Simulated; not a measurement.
# Band structure of 1T-HfS₂ 5 layers

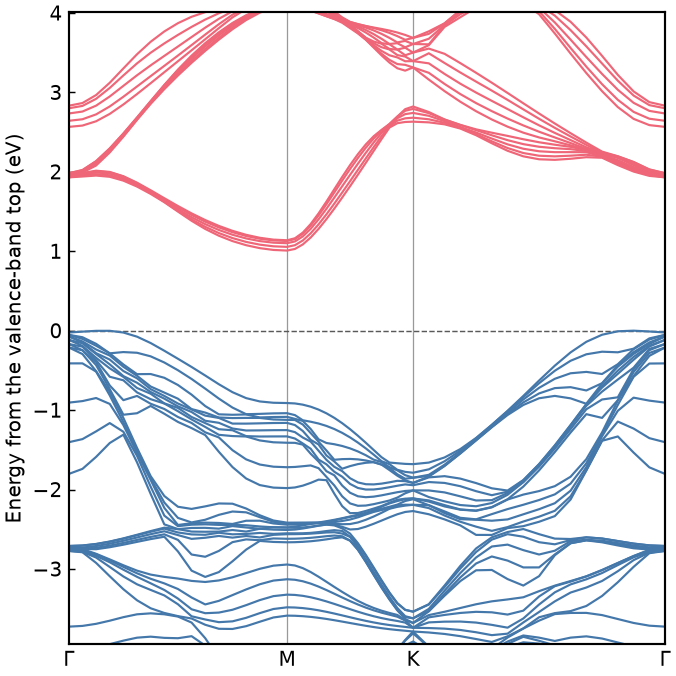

1T-HfS₂ 5 layers, a = 3.608 Å in the plane. These bands were calculated with the PBE functional (a plane-wave cutoff of 420 eV and 18 × 18 × 1 k-points). Zero is the top of the valence band.

On the lines shown, the highest filled state is between Γ and K (about 13 % of the way from Γ), the lowest empty one at M. That makes an indirect gap of 1.01 eV. Vertical transitions start at 1.84 eV, between M and Γ (about 44 % of the way from M). Another maximum, between Γ and M (about 19 % of the way from Γ), lies only 2 meV lower. PBE as a rule gives too small a gap, so the measured one is probably larger. Spin–orbit coupling is left out.

```
point  highest filled (eV)  lowest empty (eV)  difference (eV)
    Γ                −0.02               1.93             1.95
    M                −0.91               1.01             1.92
    K                −1.68               2.63             4.31
```

Cost of the run (SCF, bands and DOS, PBE-D3(BJ), HfS2, 15 atoms, k-mesh 18×18×1, cutoff 420 eV): 3.4 min of wall time on 4 threads of Arm Neoverse V1, shared host.
